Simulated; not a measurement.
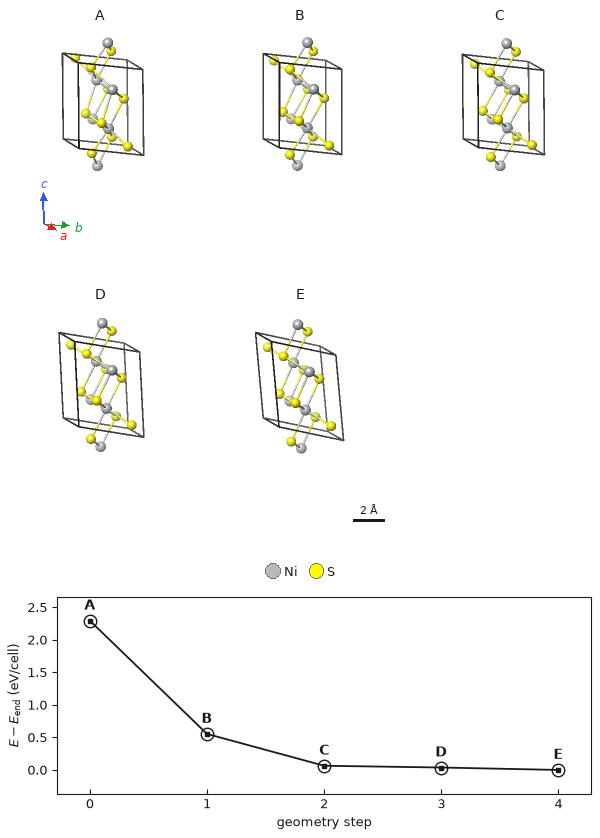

Frames of a relaxation of solid NiS2 (a generated structure, set up in P1) (coarse preliminary run), marked on the history of the run. A ball-and-stick model of the cell of the calculation, seen slightly off an axis.

Theory: DFT PBE+D3(BJ), scalar-relativistic, plane waves, PAW. Set-up: plane-wave cutoff 420 eV; k-point mesh 8 × 8 × 4; occupations gaussian; smearing width 0.2 eV; no spin polarisation; cell and atoms relaxed; force threshold 0.025 eV/Å; at most 60 steps.

> Describe the path.

The run was cut off at its time limit before the relaxation converged, so the last structure is only a point on the way. After 4 geometry steps the energy has fallen by 2.295 eV per cell of the calculation. The largest force component goes from 4.1 to 0.24 eV/Å. The pressure goes from 17.76 to −1.58 GPa. The largest move relative to the cell is that of an S atom, 0.54 Å along [1 −1 −3]. By element the largest moves are S 0.54 Å, Ni 0.18 Å. The volume changes by −1.4 %, with a 3.322 → 3.352 Å (+0.9 %), b 5.364 → 5.494 Å (+2.4 %), c 5.780 → 5.823 Å (+0.7 %), α 101.2° → 111.0°, β 91.7° → 90.1°, γ 106.6° → 106.9°. Some distances before and after: S–S 2.790 → 3.402 Å, S–S 2.560 → 3.063 Å, S–S 2.575 → 3.025 Å, S–S 2.706 → 3.048 Å. Bond angles that change, for instance: S–Ni–S 117.2° → 95.0°, S–Ni–S 71.8° → 84.5°, S–Ni–S 166.9° → 179.2°. The space group stays P1 (No. 1). Cost: 9.4 min on 1 thread of Intel(R) Xeon(R) Processor @ 2.50GHz (Skylake/Cascade Lake), on a shared host, peak memory 0.61 GiB. From step 0 to 1: an S atom moves most (0.19 Å), volume −1.2 %, energy −1.741 eV per cell of the calculation. From step 1 to 2: an S atom moves most (0.17 Å), volume +1.7 %, energy −0.489 eV per cell of the calculation. From step 2 to 3: an S atom moves most (0.12 Å), volume −0.5 %, energy −27.3 meV per cell of the calculation. From step 3 to 4: an S atom moves most (0.11 Å), volume −1.4 %, energy −37.2 meV per cell of the calculation.

Limits of the set-up: an element that often carries a moment was run without spin polarisation.
